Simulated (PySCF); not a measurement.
# CAcO (charge +3): single-point calculation

System: CAcO, charge +3.
Method: RKS PBE0, Ac Stuttgart RSC 1997 with ECP60, C def2-SVP, O def2-SVP; non-relativistic Hamiltonian with a scalar-relativistic core potential; density fitting (PySCF 2.14.0).

It belongs to a series of runs on one base structure; here: finer grid at the relaxed geometry.

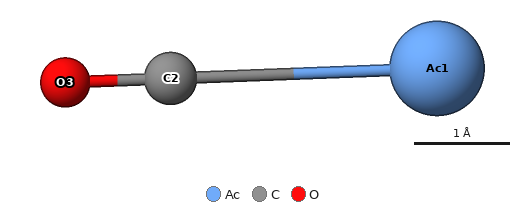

Figure 1. The input geometry (ball-and-stick view, seen at a tilt; atoms are numbered from 1 in the order of the input). Sticks mark near contacts. Bond lengths as drawn: Ac–C 2.82 Å and C–O 1.11 Å.

### Input file
```python
mol = gto.M(atom='''
Ac     0.00000     0.00000    -0.53763
C      0.00000     0.00000     2.27771
O      0.00000     0.00000     3.38961''',
    basis={'Ac': 'Stuttgart RSC 1997', 'C': 'def2-SVP', 'O': 'def2-SVP'},
    ecp={'Ac': 'Stuttgart RSC 1997'},
    charge=3, spin=0)
mf = dft.RKS(mol, xc='PBE0')
mf.grids.atom_grid = (75, 302)  # f atoms: at least (60, 302), unpruned
mf = mf.density_fit()  # Ac AutoAux, C def2-universal-JKFIT, O def2-universal-JKFIT
mf.conv_tol = 1e-09; mf.max_cycle = 55
mf.kernel(dm0)
```

The script is an equivalent of the set-up of the self-consistent field. The run itself was carried out by a driver, which started from the orbitals of the step before it where there was one and computed the further properties.

Hardware: 2 threads of Arm Neoverse V2, 24 GiB of memory available, shared host.

Launch command:
```bash
OMP_NUM_THREADS=2 python <driver script>
```

### What the program printed
```
init E= -487.413271891761
  HOMO = -1.00016784909547  LUMO = -0.692262389523203  gap/eV = 8.37853
cycle= 1 E= -487.413271934449  delta_E= -4.27e-08  |g|= 4.03e-05  |ddm|= 0.0484
  HOMO = -1.00017050981341  LUMO = -0.692262978643393  gap/eV = 8.37859
cycle= 2 E= -487.413271934194  delta_E= 2.55e-10  |g|= 4.71e-05  |ddm|= 7.01e-05
  HOMO = -1.00017004595571  LUMO = -0.692263324016551  gap/eV = 8.37857
cycle= 3 E= -487.41327193446  delta_E= -2.66e-10  |g|= 2.6e-05  |ddm|= 0.000109
  HOMO = -1.0001691090093  LUMO = -0.692262204037632  gap/eV = 8.37857
Extra cycle  E= -487.413271933823  delta_E= 6.36e-10  |g|= 6.36e-05  |ddm|= 9.23e-05
converged SCF energy = -487.413271933823
```

### Key numbers

- outcome: converged
- total energy: −487.413272 hartree
- HOMO: −27.22 eV
- LUMO: −18.84 eV
- largest force (length of the vector): 0.005 eV/Å
- wall time: 13 s (CPU time 26 s)
- peak memory: 0.98 GiB
